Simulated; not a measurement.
## I: geometry relaxation (part 1 of 2)

The run: geometry relaxation of I (I4₁/amd, 2 atoms in the cell). Method and program: DFT, PBE, paw_fr, spin-orbit coupling.

The run did not end well. Figures and captions count atoms from 1; the log counts them from 0 in places.

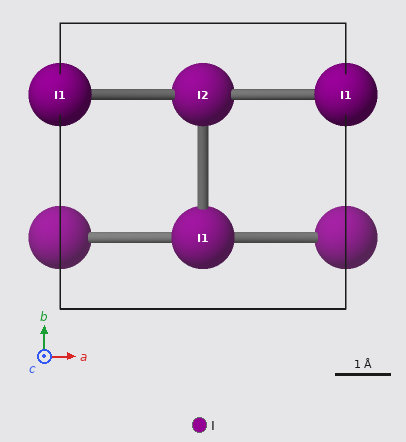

**Figure 1.** The starting structure (ball-and-stick view of the cell 2 times as large as that of the calculation, set on its symmetry axes, along the c axis; atoms are numbered from 1 in the order of the input).

## Input
```yaml
crystal:
  lattice:
    - [-2.6237262615, 2.6237262615, 1.7405986483]
    - [2.6237262615, -2.6237262615, 1.7405986483]
    - [2.6237262615, 2.6237262615, -1.7405986483]
  atoms:
    - { symbol: I, position: [-0.375, -0.125, -0.25] }
    - { symbol: I, position: [0.375, 0.125, 0.25] }
kpoints:
  mp_grid: { grid: [12, 12, 12] }
scf:
  occupations: { method: fermi_dirac, width: 0.1 }
hamiltonian:
  xc: pbe
  pseudopotentials: { kind: paw_fr }
output:
  forces: true
  stress: true
relax:
  f_tol: 0.005
  max_steps: 30
  cell: { stress_tol: 0.43, fix: [volume] }
magnetization:
  noncollinear: true
  spin_orbit: true
```

Launch command:
```bash
dft run input.yaml --threads 1 --pin off --max-ram 2048MiB --backend cpu --events-out ev --progress --plain --runs-dir out
```

## Output
```
Engine: dft, aarch64-unknown-linux-gnu
Pseudopotentials: kind: paw_fr
Pseudopotential: I, paw_fr, valence charge 17, recommended cutoff 420 eV (normal), I.paw#standard-fr
Functional definition: PBE
  parameter kappa = 0.804
  parameter beta = 0.06672455060314922
  exchange = pbe_x(kappa = kappa, mu = beta*pi^2/3)
  correlation = pbe_c(beta = beta)
non-collinear run that drives no moment, with spin-orbit: no starting moment large enough to seed its density (crystal.atoms[].spin), no starting occupations that ask for one, no magnetisation constraint and no magnetic field, so the semilocal B_xc is pinned to zero
Crystal: 2 atoms, lattice volume = 47.929 Å³
Basis set: ecut = 420 eV, 941 PW (Γ), exchange–correlation on 60×60×60 points (8 copies of the dense FFT grid, shifted against one another)
Bands: 42, of which v1, the nominal top of the filled ones, is band 34 counted from 1 (33 counted from 0)
Symmetry: 16 space group operations + 16 with time reversal
Magnetic group: BNS 141.552 (UNI 1212), of the structure as read, at distance tolerance 3.6e-5 Å
k-points: 163 of 1728
Projection manifold: j_resolved (fully-relativistic pseudo-atomic orbitals)
Non-local potential: I, projectors of the file, l = 0: 2, l = 1: 4, l = 2: 4, l = 3: 4
PAW form: soft (Blöchl's): semilocal exchange-correlation on the pseudo side does not see the compensation charge
PAW one-centre angular grid: I, 590 points (default); XC on 96 Gauss nodes
Initial density: superposition of atomic densities (chi_scale 0.1, normalization cell)
Initial wavefunctions: pseudopotential atomic-orbital guess
Functional: x = pbe(κ = 0.804, μ = 0.2195149727645171), c = pbe(β = 0.06672455060314922)
SCF iter   1: F=—  HF=-15028.138458 eV  |F-HF|=—  |Δ(HF+E_count)|=         —  Δρ=1.10e-2  dr2=5.81e-2  dr2_m=0.00e0 (ungated)  ethr=3.10e-3  |M|=0.00e0 ∫|m|=0.00e0 μB  |m|>n=0.0e0 m-floor=0.0e0 τ_xc=0.0e0  β_m=0.30  ⟨swp⟩=10.6  Hψ=19612  notcnv=0  defer=188
preconditioner: auto → Kerker (q_TF=auto, 2.577 Å⁻¹)  [metal: Δε(μ)=0.025 eV  Ē_g=11.878 eV  σ=0.100 eV  W_gap=0.06  n_scr=16 (ndim 8)  ℏωp=20.1 eV  f_vac=0.000  D(μ)=1.73/eV (n_scr^D=16)]
spin=Noncollinear: Kerker preconditioning applied to the charge; magnetization (m_x, m_y, m_z) channels mix plain (no charge-response kernel on spin).
SCF iter   2: F=—  HF=-15028.128128 eV  |F-HF|=—  |Δ(HF+E_count)|=   1.03e-2  Δρ=8.48e-3  dr2=3.49e-2  dr2_m=0.00e0 (ungated)  ethr=1.71e-4  |M|=0.00e0 ∫|m|=0.00e0 μB  |m|>n=0.0e0 m-floor=0.0e0 τ_xc=0.0e0  β_m=0.64  ⟨swp⟩=1.4  Hψ=4164  notcnv=0  defer=276
SCF iter   3: F=—  HF=-15028.115873 eV  |F-HF|=—  |Δ(HF+E_count)|=   1.23e-2  Δρ=2.13e-3  dr2=3.03e-3  dr2_m=0.00e0 (ungated)  ethr=1.03e-4  |M|=0.00e0 ∫|m|=0.00e0 μB  |m|>n=0.0e0 m-floor=0.0e0 τ_xc=0.0e0  β_m=0.67  ⟨swp⟩=2.1  Hψ=4403  notcnv=0  defer=276
SCF iter   4: F=—  HF=-15028.115170 eV  |F-HF|=—  |Δ(HF+E_count)|=   7.03e-4  Δρ=9.01e-4  dr2=3.69e-4  dr2_m=0.00e0 (ungated)  ethr=8.92e-6  |M|=0.00e0 ∫|m|=0.00e0 μB  |m|>n=0.0e0 m-floor=0.0e0 τ_xc=0.0e0  β_m=0.84  ⟨swp⟩=2.0  Hψ=4423  notcnv=0  defer=276
SCF iter   5: F=—  HF=-15028.115249 eV  |F-HF|=—  |Δ(HF+E_count)|=   7.90e-5  Δρ=1.48e-4  dr2=6.57e-6  dr2_m=0.00e0 (ungated)  ethr=1.08e-6  |M|=0.00e0 ∫|m|=0.00e0 μB  |m|>n=0.0e0 m-floor=0.0e0 τ_xc=0.0e0  β_m=0.92  ⟨swp⟩=2.0  Hψ=4438  notcnv=0  defer=276
SCF iter   6: F=—  HF=-15028.115256 eV  |F-HF|=—  |Δ(HF+E_count)|=   7.37e-6  Δρ=2.51e-5  dr2=1.78e-7  dr2_m=0.00e0 (ungated)  ethr=1.93e-8  |M|=0.00e0 ∫|m|=0.00e0 μB  |m|>n=0.0e0 m-floor=0.0e0 τ_xc=0.0e0  β_m=0.96  ⟨swp⟩=2.0  Hψ=5720  notcnv=0  defer=278
SCF iter   7: F=-15028.115256 eV  HF=-15028.115256 eV  |F-HF|=3.16e-9  |Δ(HF+E_count)|=   2.34e-7  Δρ=3.83e-6  dr2=3.49e-9  dr2_m=0.00e0 (ungated)  ethr=2.94e-10  |M|=0.00e0 ∫|m|=0.00e0 μB  |m|>n=0.0e0 m-floor=0.0e0 τ_xc=0.0e0  ⟨swp⟩=4.1  Hψ=10862  notcnv=0
SCF 1 converged in 7 iterations: F = -15028.115256 eV  dr2 = 3.49e-9
  greatest PAW one-centre occupation: 0.999 electrons in one spin orbital (limit 2), on the I atom at site 0 (counted from 0), in its partial waves of l = 2
relax step   1: F+E_penalty+E_count = -15028.11525648 eV  Δ(F+E_penalty+E_count) = +0.000e0 eV  max|allowed force component| = 1.735e-18 eV/Å  Δτ_max = 0.0000 Å  P = +44.708 GPa  Ω = 47.929 Å³  fix = [volume]  reactions: volume +44.708 GPa  (7 SCF iters, dr2 threshold 1.00e-7 eV, accepted)
Basis set: ecut = 420 eV, 933 PW (Γ), exchange–correlation on 60×60×60 points (8 copies of the dense FFT grid, shifted against one another)
Projection manifold: j_resolved (fully-relativistic pseudo-atomic orbitals)
Initial density: handed on by an earlier stage of this run
Initial wavefunctions: those handed on with the density
iter 1 solved again at ethr=2.90e-6 eV; its pass at ethr=3.10e-3 eV (dr2=9.85e-4 eV) is discarded
SCF iter   1: F=—  HF=-15028.467189 eV  |F-HF|=—  |Δ(HF+E_count)|=         —  Δρ=1.62e-3  dr2=1.02e-3  dr2_m=0.00e0 (ungated)  ethr=2.90e-6  |M|=0.00e0 ∫|m|=0.00e0 μB  |m|>n=0.0e0 m-floor=0.0e0 τ_xc=0.0e0  β_m=0.30  ⟨swp⟩=2.5  Hψ=22758  notcnv=0
preconditioner: auto → Kerker (q_TF=auto, 2.577 Å⁻¹)  [metal: Δε(μ)=0.015 eV  Ē_g=11.775 eV  σ=0.100 eV  W_gap=0.04  n_scr=16 (ndim 8)  ℏωp=20.1 eV  f_vac=0.000  D(μ)=1.66/eV (n_scr^D=16)]
spin=Noncollinear: Kerker preconditioning applied to the charge; magnetization (m_x, m_y, m_z) channels mix plain (no charge-response kernel on spin).
SCF iter   2: F=—  HF=-15028.467161 eV  |F-HF|=—  |Δ(HF+E_count)|=   2.81e-5  Δρ=1.27e-3  dr2=6.35e-4  dr2_m=0.00e0 (ungated)  ethr=2.90e-6  |M|=0.00e0 ∫|m|=0.00e0 μB  |m|>n=0.0e0 m-floor=0.0e0 τ_xc=0.0e0  β_m=0.65  ⟨swp⟩=1.0  Hψ=3427  notcnv=0
SCF iter   3: F=—  HF=-15028.467133 eV  |F-HF|=—  |Δ(HF+E_count)|=   2.74e-5  Δρ=1.56e-4  dr2=9.83e-6  dr2_m=0.00e0 (ungated)  ethr=1.87e-6  |M|=0.00e0 ∫|m|=0.00e0 μB  |m|>n=0.0e0 m-floor=0.0e0 τ_xc=0.0e0  β_m=0.76  ⟨swp⟩=2.0  Hψ=4450  notcnv=0
SCF iter   4: F=—  HF=-15028.467138 eV  |F-HF|=—  |Δ(HF+E_count)|=   4.52e-6  Δρ=5.91e-5  dr2=1.12e-6  dr2_m=0.00e0 (ungated)  ethr=2.89e-8  |M|=0.00e0 ∫|m|=0.00e0 μB  |m|>n=0.0e0 m-floor=0.0e0 τ_xc=0.0e0  β_m=0.88  ⟨swp⟩=2.5  Hψ=5432  notcnv=0
SCF iter   5: F=-15028.467139 eV  HF=-15028.467139 eV  |F-HF|=3.67e-9  |Δ(HF+E_count)|=   8.17e-7  Δρ=9.08e-6  dr2=4.61e-8  dr2_m=0.00e0 (ungated)  ethr=5.88e-10  |M|=0.00e0 ∫|m|=0.00e0 μB  |m|>n=0.0e0 m-floor=0.0e0 τ_xc=0.0e0  ⟨swp⟩=4.2  Hψ=11212  notcnv=0
SCF 2 converged in 5 iterations: F = -15028.467139 eV  dr2 = 4.61e-8
relax step   2: F+E_penalty+E_count = -15028.46713862 eV  Δ(F+E_penalty+E_count) = -3.519e-1 eV  max|allowed force component| = 1.735e-18 eV/Å  Δτ_max = 0.0000 Å  P = +41.594 GPa  Ω = 47.929 Å³  energy of the carried Pulay correction = -6.295e-5 eV  fix = [volume]  reactions: volume +41.594 GPa  (5 SCF iters, dr2 threshold 2.00e-7 eV, accepted)
Projection manifold: j_resolved (fully-relativistic pseudo-atomic orbitals)
iter 1 solved again at ethr=3.07e-5 eV; its pass at ethr=3.10e-3 eV (dr2=1.05e-2 eV) is discarded
SCF iter   1: F=—  HF=-15028.604385 eV  |F-HF|=—  |Δ(HF+E_count)|=         —  Δρ=4.92e-3  dr2=9.55e-3  dr2_m=0.00e0 (ungated)  ethr=3.07e-5  |M|=0.00e0 ∫|m|=0.00e0 μB  |m|>n=0.0e0 m-floor=0.0e0 τ_xc=0.0e0  β_m=0.30  ⟨swp⟩=2.2  Hψ=20167  notcnv=0
preconditioner: auto → Kerker (q_TF=auto, 2.577 Å⁻¹)  [metal: Δε(μ)=0.002 eV  Ē_g=11.722 eV  σ=0.100 eV  W_gap=0.01  n_scr=16 (ndim 8)  ℏωp=20.1 eV  f_vac=0.000  D(μ)=1.71/eV (n_scr^D=16)]
spin=Noncollinear: Kerker preconditioning applied to the charge; magnetization (m_x, m_y, m_z) channels mix plain (no charge-response kernel on spin).
SCF iter   2: F=—  HF=-15028.603249 eV  |F-HF|=—  |Δ(HF+E_count)|=   1.14e-3  Δρ=3.72e-3  dr2=5.64e-3  dr2_m=0.00e0 (ungated)  ethr=2.81e-5  |M|=0.00e0 ∫|m|=0.00e0 μB  |m|>n=0.0e0 m-floor=0.0e0 τ_xc=0.0e0  β_m=0.65  ⟨swp⟩=1.0  Hψ=3425  notcnv=0
SCF iter   3: F=—  HF=-15028.601598 eV  |F-HF|=—  |Δ(HF+E_count)|=   1.65e-3  Δρ=3.47e-4  dr2=4.35e-5  dr2_m=0.00e0 (ungated)  ethr=1.66e-5  |M|=0.00e0 ∫|m|=0.00e0 μB  |m|>n=0.0e0 m-floor=0.0e0 τ_xc=0.0e0  β_m=0.82  ⟨swp⟩=2.0  Hψ=4538  notcnv=0
SCF iter   4: F=—  HF=-15028.601632 eV  |F-HF|=—  |Δ(HF+E_count)|=   3.38e-5  Δρ=1.45e-4  dr2=9.18e-6  dr2_m=0.00e0 (ungated)  ethr=1.28e-7  |M|=0.00e0 ∫|m|=0.00e0 μB  |m|>n=0.0e0 m-floor=0.0e0 τ_xc=0.0e0  β_m=0.91  ⟨swp⟩=2.5  Hψ=6062  notcnv=0
SCF iter   5: F=—  HF=-15028.601635 eV  |F-HF|=—  |Δ(HF+E_count)|=   3.34e-6  Δρ=2.38e-5  dr2=2.97e-7  dr2_m=0.00e0 (ungated)  ethr=2.70e-8  |M|=0.00e0 ∫|m|=0.00e0 μB  |m|>n=0.0e0 m-floor=0.0e0 τ_xc=0.0e0  β_m=0.96  ⟨swp⟩=2.1  Hψ=4107  notcnv=0
SCF iter   6: F=-15028.601635 eV  HF=-15028.601635 eV  |F-HF|=1.03e-8  |Δ(HF+E_count)|=   1.65e-7  Δρ=6.26e-6  dr2=1.21e-8  dr2_m=0.00e0 (ungated)  ethr=5.88e-10  |M|=0.00e0 ∫|m|=0.00e0 μB  |m|>n=0.0e0 m-floor=0.0e0 τ_xc=0.0e0  ⟨swp⟩=4.1  Hψ=10850  notcnv=0
SCF 3 converged in 6 iterations: F = -15028.601635 eV  dr2 = 1.21e-8
  greatest PAW one-centre occupation: 0.999 electrons in one spin orbital (limit 2), on the I atom at site 1 (counted from 0), in its partial waves of l = 2
relax step   3: F+E_penalty+E_count = -15028.60163502 eV  Δ(F+E_penalty+E_count) = -1.345e-1 eV  max|allowed force component| = 1.735e-18 eV/Å  Δτ_max = 0.0000 Å  P = +39.799 GPa  Ω = 47.929 Å³  energy of the carried Pulay correction = -1.218e-4 eV  fix = [volume]  reactions: volume +39.799 GPa  (6 SCF iters, dr2 threshold 2.00e-7 eV, accepted)
Projection manifold: j_resolved (fully-relativistic pseudo-atomic orbitals)
iter 1 solved again at ethr=5.60e-5 eV; its pass at ethr=3.10e-3 eV (dr2=1.90e-2 eV) is discarded
SCF iter   1: F=—  HF=-15028.691263 eV  |F-HF|=—  |Δ(HF+E_count)|=         —  Δρ=6.54e-3  dr2=1.75e-2  dr2_m=0.00e0 (ungated)  ethr=5.60e-5  |M|=0.00e0 ∫|m|=0.00e0 μB  |m|>n=0.0e0 m-floor=0.0e0 τ_xc=0.0e0  β_m=0.30  ⟨swp⟩=2.1  Hψ=20181  notcnv=0
preconditioner: auto → Kerker (q_TF=auto, 2.577 Å⁻¹)  [metal: Δε(μ)=0.021 eV  Ē_g=11.747 eV  σ=0.100 eV  W_gap=0.05  n_scr=16 (ndim 8)  ℏωp=20.1 eV  f_vac=0.000  D(μ)=1.47/eV (n_scr^D=8)]
spin=Noncollinear: Kerker preconditioning applied to the charge; magnetization (m_x, m_y, m_z) channels mix plain (no charge-response kernel on spin).
SCF iter   2: F=—  HF=-15028.688844 eV  |F-HF|=—  |Δ(HF+E_count)|=   2.42e-3  Δρ=4.96e-3  dr2=1.04e-2  dr2_m=0.00e0 (ungated)  ethr=5.15e-5  |M|=0.00e0 ∫|m|=0.00e0 μB  |m|>n=0.0e0 m-floor=0.0e0 τ_xc=0.0e0  β_m=0.65  ⟨swp⟩=1.0  Hψ=3424  notcnv=0
SCF iter   3: F=—  HF=-15028.685145 eV  |F-HF|=—  |Δ(HF+E_count)|=   3.70e-3  Δρ=4.37e-4  dr2=6.83e-5  dr2_m=0.00e0 (ungated)  ethr=3.07e-5  |M|=0.00e0 ∫|m|=0.00e0 μB  |m|>n=0.0e0 m-floor=0.0e0 τ_xc=0.0e0  β_m=0.82  ⟨swp⟩=2.0  Hψ=4549  notcnv=0
SCF iter   4: F=—  HF=-15028.685201 eV  |F-HF|=—  |Δ(HF+E_count)|=   5.58e-5  Δρ=1.86e-4  dr2=1.67e-5  dr2_m=0.00e0 (ungated)  ethr=2.01e-7  |M|=0.00e0 ∫|m|=0.00e0 μB  |m|>n=0.0e0 m-floor=0.0e0 τ_xc=0.0e0  β_m=0.91  ⟨swp⟩=2.7  Hψ=5919  notcnv=0
SCF iter   5: F=—  HF=-15028.685206 eV  |F-HF|=—  |Δ(HF+E_count)|=   4.56e-6  Δρ=3.22e-5  dr2=5.75e-7  dr2_m=0.00e0 (ungated)  ethr=4.90e-8  |M|=0.00e0 ∫|m|=0.00e0 μB  |m|>n=0.0e0 m-floor=0.0e0 τ_xc=0.0e0  β_m=0.96  ⟨swp⟩=2.0  Hψ=3998  notcnv=0
SCF iter   6: F=-15028.685206 eV  HF=-15028.685206 eV  |F-HF|=2.25e-8  |Δ(HF+E_count)|=   3.79e-7  Δρ=8.88e-6  dr2=3.11e-8  dr2_m=0.00e0 (ungated)  ethr=5.88e-10  |M|=0.00e0 ∫|m|=0.00e0 μB  |m|>n=0.0e0 m-floor=0.0e0 τ_xc=0.0e0  ⟨swp⟩=4.2  Hψ=11240  notcnv=0
SCF 4 converged in 6 iterations: F = -15028.685206 eV  dr2 = 3.11e-8
relax step   4: F+E_penalty+E_count = -15028.68520618 eV  Δ(F+E_penalty+E_count) = -8.357e-2 eV  max|allowed force component| = 7.373e-18 eV/Å  Δτ_max = 0.0000 Å  P = +38.856 GPa  Ω = 47.929 Å³  energy of the carried Pulay correction = -1.732e-4 eV  fix = [volume]  reactions: volume +38.856 GPa  (6 SCF iters, dr2 threshold 2.00e-7 eV, accepted)
Basis set: ecut = 420 eV, 949 PW (Γ), exchange–correlation on 60×60×60 points (8 copies of the dense FFT grid, shifted against one another)
Projection manifold: j_resolved (fully-relativistic pseudo-atomic orbitals)
iter 1 solved again at ethr=3.95e-5 eV; its pass at ethr=3.10e-3 eV (dr2=1.34e-2 eV) is discarded
```

Run time: the run behind this (2 atoms in its input) was stopped at its time limit after 3.9 min of wall time on one thread of Arm Neoverse V1, with a peak memory of 0.73 GiB. The host was shared, so the time is rough. The program was a development build.
